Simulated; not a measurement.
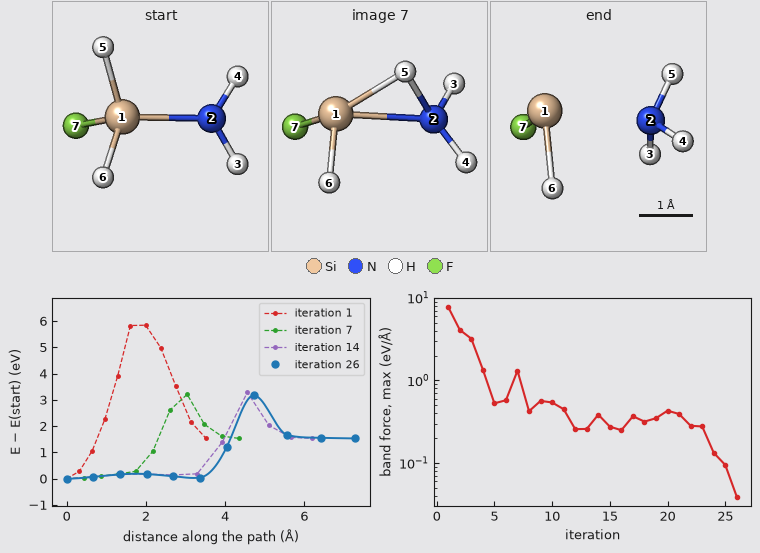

NEB run on SiNH$_{4}$F. Images are numbered from 0 (start) to 10 (end). The plot follows the band through its iterations. A ball-and-stick model, seen at a tilt.

The calculation used an electronic-structure code, RKS B3LYP-D4/def2-SVP. Settings: 9 movable images; climbing image; force threshold 0.05 eV/Å; iteration limit 60; starting path through a guess of the saddle point.

> Did the band converge, and can the barrier be trusted?

The run is converged, with reservations. The band converged in 26 iterations. The largest component of the band force went from 7.7 to 0.039 eV/Å. The climbing image converged on the top of the path. Its vibrational analysis gives one imaginary mode (1503i cm⁻¹), as a transition state must have. The first iteration put the highest image at 5.84 eV. Forward barrier 3.17 eV, backward barrier 1.64 eV, with image 7 at the top; the reaction energy is +1.53 eV.

Wall times: B3LYP-D4/def2-SVP vibrational analysis, 38 s; B3LYP-D4/def2-SVP path search (7 atoms), 4.7 min. They ran on one thread of Intel Xeon Platinum 8488C (Sapphire Rapids). This isn't a like-for-like benchmark. The hosts were shared with other jobs. The program was a development build.
